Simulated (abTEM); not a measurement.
# Simulated microscope pictures of ZnFe₃C along [001]

ZnFe₃C (space group Pm3̄m, No. 221), with a = 3.784 Å. Multislice simulation (abTEM) with 200 keV electrons focused to a probe of 25 mrad half-angle, through 30 Å of crystal along [001], with the atoms at rest. The potential is that of free atoms plus the change by bonding from a PBE density from GPAW (a 550 eV cutoff and 6 × 6 × 6 k-points). The annular bright-field detector collects from 12 to 25 mrad.

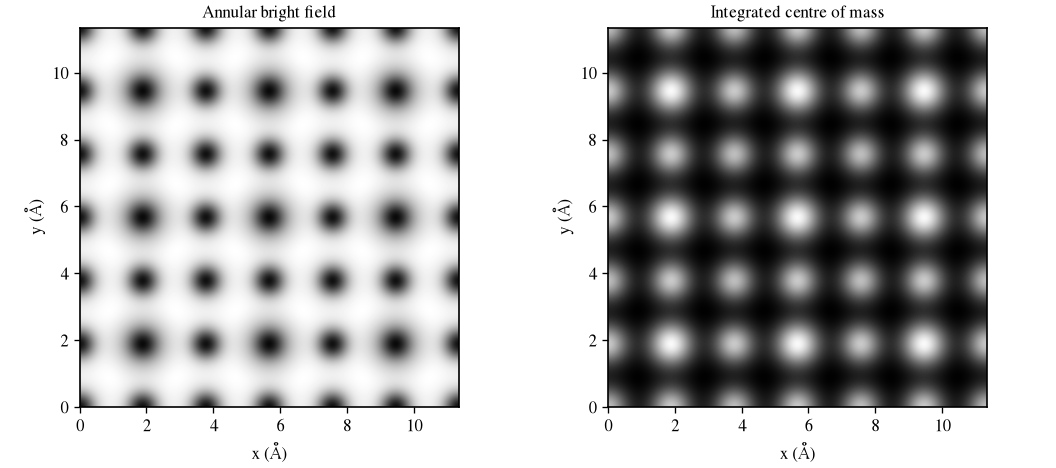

In the annular bright field atoms are dark: the Fe/C column lies about 31 % under the open gap, Zn about 30 % and Fe about 30 %. The integrated centre-of-mass signal is built from the deflection of the beam and is bright on the atoms; here the Fe/C column is the brightest and Zn the faintest of the columns. In the length of one repeat the Fe/C column holds two atoms and the Zn column one.

Whether ZnFe₃C takes this structure at room conditions isn't tested here.

Cost of the run (abTEM, STEM image, ZnFe3C): 17 s of wall time on 1 thread of Intel Xeon Platinum 8581C at 2.30GHz (Emerald Rapids), shared host.
